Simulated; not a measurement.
```xyz
8
charge 0, multiplicity 1
C     0.4252   -0.4151   -0.9861
C    -0.6569    0.3383   -0.8792
H     1.1129   -0.5420   -0.1570
H     0.6678   -0.9355   -1.9064
H    -1.3457    0.4662   -1.7073
H    -0.8980    0.8580    0.0417
Cl   -0.2463   -0.6886    2.7591
Cl    0.8931    0.9029    2.4493
```

Geometry: a pair of rigid molecules at a changed separation.

Work out the structure from the coordinates.

It has 8 atoms: 2 carbon, 4 hydrogen and 2 chlorine (C₂H₄Cl₂). As SMILES it reads `C=C.ClCl`. Judged by distances it falls into 2 fragments: C2H4, Cl2. It has no ring. Among its groups: alkene. Coordination: 2 C trigonal planar.

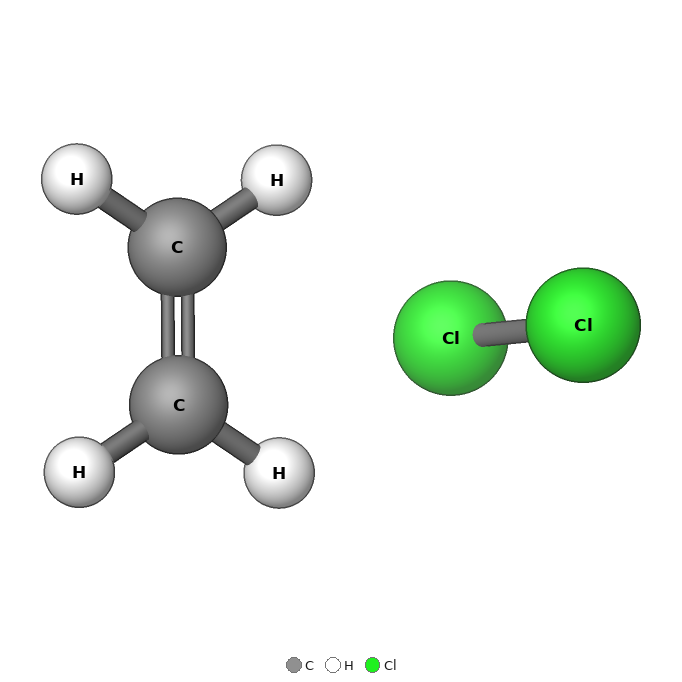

Figure made from data computed with an electronic-structure code.

Cost: the r2SCAN-D4/def2-TZVPPD run behind this (8 atoms in its input) took 1.4 s of wall time on 4 threads of AMD EPYC 9R45. The host was shared, so the time is rough. The program was a development build.
